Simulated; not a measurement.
Single-point calculation, with input and output: BaIrO₃ (part 1 of 3)

- system: BaIrO₃ (Pm-3m, 5 atoms in the cell)
- method: DFT PBEsol+U, spin-orbit coupling, plane waves, PAW, Ueff = 3 eV on Ir atom 2 d

The structure was built on a prototype by a generator; it need not be a known phase. It belongs to a series of runs on one base structure; here: spin-orbit coupling, direction held.

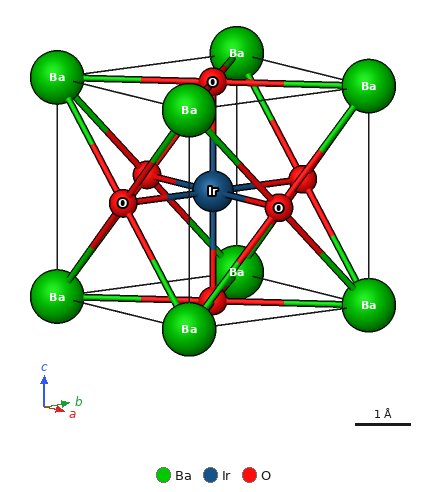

The input geometry (ball-and-stick view of the cell of the calculation, seen at an oblique angle).

**The input**
```yaml
crystal:
  lattice:
    - [4.10090204, 0.0, 0.0]
    - [0.0, 4.10090204, 0.0]
    - [0.0, 0.0, 4.10090204]
  atoms:
    - { symbol: Ba, position: [0.0, 0.0, 0.0] }
    - { symbol: Ir, position: [0.5, 0.5, 0.5], spin: 5.0, spin_axis: [0.57735, 0.57735, 0.57735] }
    - { symbol: O, position: [0.0, 0.5, 0.5] }
    - { symbol: O, position: [0.5, 0.5, 0.0] }
    - { symbol: O, position: [0.5, 0.0, 0.5] }
basis:
  ecutwfc: 420
  ecutrho_ratio: 4
kpoints:
  mp_grid: { grid: [5, 5, 5] }
hamiltonian:
  xc: pbesol
  hubbard:
    sites:
      - { site: 1, l: d, u_eff: 3.0, starting_ns: [{ occupation_matrix: s1 }] }
    occupation_matrices:
      s1:
        spinor_matrix:
          - [[0.76924, 0.0], [0.0, 0.0], [0.0, 0.0], [0.0, 0.0], [0.0, 0.0], [0.27424, -0.27424], [0.0, 0.0], [0.0, 0.0], [0.0, 0.0], [0.0, 0.0]]
          - [[0.0, 0.0], [0.76924, 0.0], [0.0, 0.0], [0.0, 0.0], [0.0, 0.0], [0.0, 0.0], [0.27424, -0.27424], [0.0, 0.0], [0.0, 0.0], [0.0, 0.0]]
          - [[0.0, 0.0], [0.0, 0.0], [0.76924, 0.0], [0.0, 0.0], [0.0, 0.0], [0.0, 0.0], [0.0, 0.0], [0.27424, -0.27424], [0.0, 0.0], [0.0, 0.0]]
          - [[0.0, 0.0], [0.0, 0.0], [0.0, 0.0], [0.76924, 0.0], [0.0, 0.0], [0.0, 0.0], [0.0, 0.0], [0.0, 0.0], [0.27424, -0.27424], [0.0, 0.0]]
          - [[0.0, 0.0], [0.0, 0.0], [0.0, 0.0], [0.0, 0.0], [0.76924, 0.0], [0.0, 0.0], [0.0, 0.0], [0.0, 0.0], [0.0, 0.0], [0.27424, -0.27424]]
          - [[0.27424, 0.27424], [0.0, 0.0], [0.0, 0.0], [0.0, 0.0], [0.0, 0.0], [0.22076, 0.0], [0.0, 0.0], [0.0, 0.0], [0.0, 0.0], [0.0, 0.0]]
          - [[0.0, 0.0], [0.27424, 0.27424], [0.0, 0.0], [0.0, 0.0], [0.0, 0.0], [0.0, 0.0], [0.22076, 0.0], [0.0, 0.0], [0.0, 0.0], [0.0, 0.0]]
          - [[0.0, 0.0], [0.0, 0.0], [0.27424, 0.27424], [0.0, 0.0], [0.0, 0.0], [0.0, 0.0], [0.0, 0.0], [0.22076, 0.0], [0.0, 0.0], [0.0, 0.0]]
          - [[0.0, 0.0], [0.0, 0.0], [0.0, 0.0], [0.27424, 0.27424], [0.0, 0.0], [0.0, 0.0], [0.0, 0.0], [0.0, 0.0], [0.22076, 0.0], [0.0, 0.0]]
          - [[0.0, 0.0], [0.0, 0.0], [0.0, 0.0], [0.0, 0.0], [0.27424, 0.27424], [0.0, 0.0], [0.0, 0.0], [0.0, 0.0], [0.0, 0.0], [0.22076, 0.0]]
    ns_hold: { iters: 8 }
scf:
  occupations: { method: gaussian, width: 0.05 }
  lower_state_search: "off"
  max_iter: 150
output:
  forces: true
  stress: true
  eigenvalues: true
  populations: true
  hubbard: { sites: [{ site: 1, l: d }] }
magnetization:
  noncollinear: true
  spin_orbit: true
  spin_locking: { lock_directions: true }
```

Hardware: 4 threads of Arm Neoverse V2, 24 GiB of memory available, shared host.

Launch command:
```bash
dft run input.yaml --threads 4 --pin off --max-ram 6144MiB --backend cpu --events-out ev --progress --plain --runs-dir out
```

**The program's output**
```
Warning: output.stress: scf.convergence.dr2_threshold = 1e-7 eV (the SCF's general default) is looser than the 5e-10 eV advised for a printed stress (1e-10 eV for each atom of the cell: 5). What an SCF threshold leaves in a stress goes as its square root, and in the free energy as the threshold itself, and one threshold admits the most on a small cell: of the crystals measured, under no hybrid functional and no lock of the moments, on runs that ended without the residual-converged pass, on stresses that held no estimate of that error, the worst erred by over 100 MPa in a component at 1e-7 eV an atom and by under 5 at 1e-10. Set scf.convergence.dr2_threshold to 5e-10 eV or tighter. The threshold is an SCF's pass mark: one that does not reach it within its budget of iterations ends unconverged, or closes short of it on a stop that the run arms, and scf.convergence.dr2_threshold's page says what that costs each kind of run
Warning: output.stress: the lock of the moments that magnetization.spin_locking holds to the close lets an SCF meet its threshold on dr2 anywhere within the lock's freeze window, and the stress can move with the moments there: no threshold on dr2 bounds that. The window is the square root of the freeze energy over magnetization.spin_locking.lambda. Set magnetization.spin_locking.freeze_energy_tol to 1e-7 of magnetization.spin_locking.lambda or tighter (1e-7 eV at magnetization.spin_locking.lambda's default), and hold the SCF's own gates tight with it: the threshold on dr2 and, on a non-collinear run, whose gate on the magnetisation can be let go, scf.convergence.magnetization_residual_energy_tol, under 2e-7 eV over the cell's volume in cubic angstroms (a run under these bars is not thereby shown to hold its stress)
Ba: projections on atomic orbitals take those of the free atom [Kr 4d10] 5s2 5p6 6s2, of charge +0.00 (hamiltonian.pseudopotentials.projection_atoms); the dataset's partial waves leave at most 2.8e-7 of an orbital's norm unspanned inside its sphere
Ir: projections on atomic orbitals take those of the free atom [Kr 4d10 4f14] 5s2 5p6 5d7 6s2, of charge +0.00 (hamiltonian.pseudopotentials.projection_atoms); the dataset's partial waves leave at most 4.2e-6 of an orbital's norm unspanned inside its sphere
O: projections on atomic orbitals take those of the free atom [He] 2s2 2p4, of charge +0.00 (hamiltonian.pseudopotentials.projection_atoms); the dataset's partial waves leave at most 1.5e-11 of an orbital's norm unspanned inside its sphere
Engine: dft, aarch64-unknown-linux-gnu
Pseudopotentials: kind: paw_fr
Pseudopotential: Ba, paw_fr, valence charge 10, recommended cutoff 420 eV (normal), Ba.paw#standard-fr
Pseudopotential: Ir, paw_fr, valence charge 17, recommended cutoff 420 eV (normal), Ir.paw#standard-fr
Pseudopotential: O, paw_fr, valence charge 6, recommended cutoff 420 eV (normal), O.paw#standard-fr
Functional definition: PBEsol
  exchange = pbesol_x
  correlation = pbesol_c
Crystal: 5 atoms, lattice volume = 68.966 Å³
Basis set: ecut = 420 eV, 1357 PW (Γ), exchange–correlation on 60×60×60 points (8 copies of the dense FFT grid, shifted against one another)
Bands: 56, of which v1, the nominal top of the filled ones, is band 45 counted from 1 (44 counted from 0)
Symmetry: 6 space group operations + 6 with time reversal
Magnetic group: BNS 166.101 (UNI 1331), of the structure as read, at distance tolerance 4.1e-5 Å
k-points: 19 of 125 (time reversal used)
Projection manifold: j_resolved (fully-relativistic pseudo-atomic orbitals)
Non-local potential: Ba, projectors of the file, l = 0: 3, l = 1: 4, l = 2: 4, l = 3: 4
Non-local potential: Ir, projectors of the file, l = 0: 3, l = 1: 4, l = 2: 4, l = 3: 2
Non-local potential: O, projectors of the file, l = 0: 2, l = 1: 4, l = 2: 2
PAW form: soft (Blöchl's): semilocal exchange-correlation on the pseudo side does not see the compensation charge
PAW frozen core: Ba, regenerated for the run's functional, and the local potential with it (the file was generated under x = pbe(κ = 0.804, μ = 0.2195149727645171), c = pbe(β = 0.06672455060314922))
PAW frozen core: Ir, regenerated for the run's functional, and the local potential with it (the file was generated under x = pbe(κ = 0.804, μ = 0.2195149727645171), c = pbe(β = 0.06672455060314922))
PAW frozen core: O, regenerated for the run's functional, and the local potential with it (the file was generated under x = pbe(κ = 0.804, μ = 0.2195149727645171), c = pbe(β = 0.06672455060314922))
PAW one-centre angular grid: Ba, 194 points (default); XC on 64 Gauss nodes
PAW one-centre angular grid: Ir, 590 points (default); XC on 64 Gauss nodes
PAW one-centre angular grid: O, 110 points (default); XC on 64 Gauss nodes
Initial density: superposition of atomic densities (chi_scale 0.1, normalization cell, long waves kept (reshape's long-wave potential 0.00 eV rms))
Starting moments: Σ|m| = 5 μB on 1 of 5 sites
Initial wavefunctions: pseudopotential atomic-orbital guess
Functional: x = pbesol(κ = 0.804, μ = 0.12345679012345678), c = pbesol(β = 0.046)
```

The run behind this (5 atoms in its input) needed 36 s of wall time on 4 threads of Arm Neoverse V2. The machine was shared with other jobs. The program was a development build.
